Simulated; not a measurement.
Geometry optimisation.

```
crystal:
  lattice:
    - [5.2737586471, 0.0, 0.0]
    - [0.0, 5.2737586471, 0.0]
    - [0.0, 0.0, 5.2737586471]
  atoms:
    - { symbol: Zr, position: [0.0, 0.5, 0.5] }
    - { symbol: Zr, position: [0.5, 0.0, 0.5] }
    - { symbol: Zr, position: [0.5, 0.5, 0.0] }
    - { symbol: Sb, position: [0.0, 0.0, 0.0] }
    - { symbol: Sb, position: [0.5, 0.5, 0.5] }
kpoints:
  mp_grid: { grid: [8, 8, 8] }
hamiltonian:
  xc: pbesol
scf:
  occupations: { method: cold, width: 0.025 }
output:
  forces: true
  eigenvalues: true
  stress: true
relax:
  adjacent_minimum: "off"
  f_tol: 0.01
  max_steps: 80
  cell: { stress_tol: 0.05 }
```

Run as:
```bash
dft run input.yaml --threads 1 --pin off --max-ram 2048MiB --backend cpu --events-out ev --progress --plain --runs-dir out
```

How does the optimisation go?

The optimisation met its thresholds at geometry 4, counting the start as the first. The energy fell by about 7.3 meV/atom from the first step to the last. All forces vanish by symmetry, so only the cell moves. The volume shrinks from 29.3 to 28.4 Å³ per atom (−3 %), overshooting to 27.7 at step 2, as the pressure goes from −2.3 GPa to about 0 GPa.

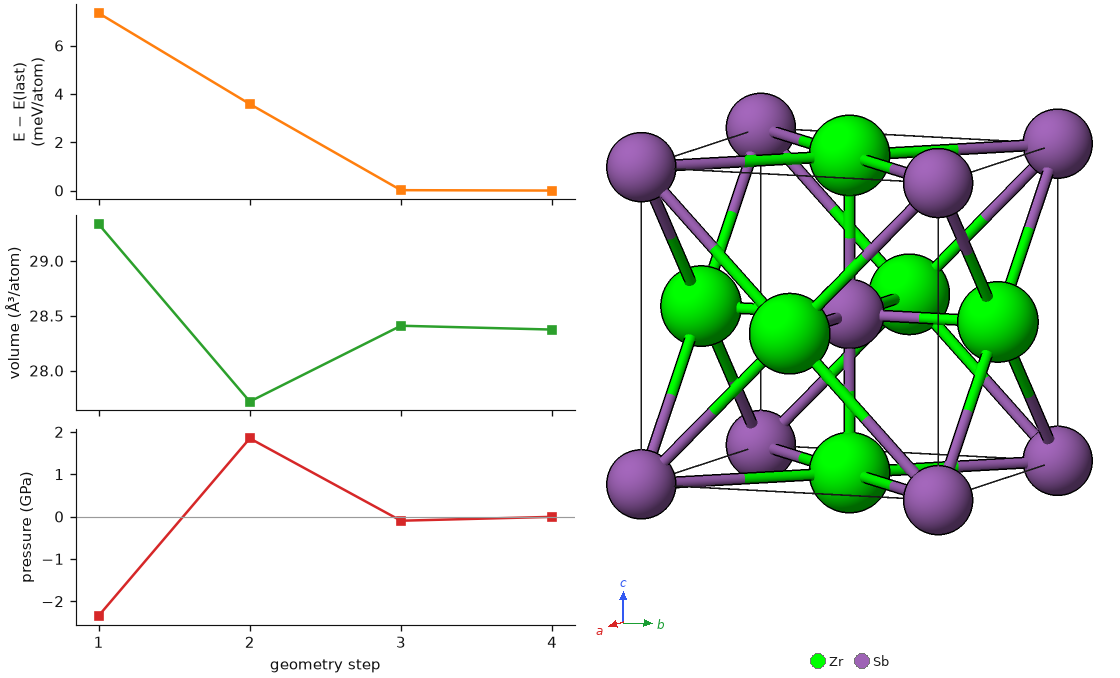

Beside the plot: the structure at the start.

History of the run, step by step. Atoms and cell relax. A closing SCF on a freshly chosen basis isn't drawn.

The calculation behind this (5 atoms in its input) took 59 s of wall time on one thread of Arm Neoverse V1, with a peak memory of 0.48 GiB. The host was shared with other jobs. The program was a development build.
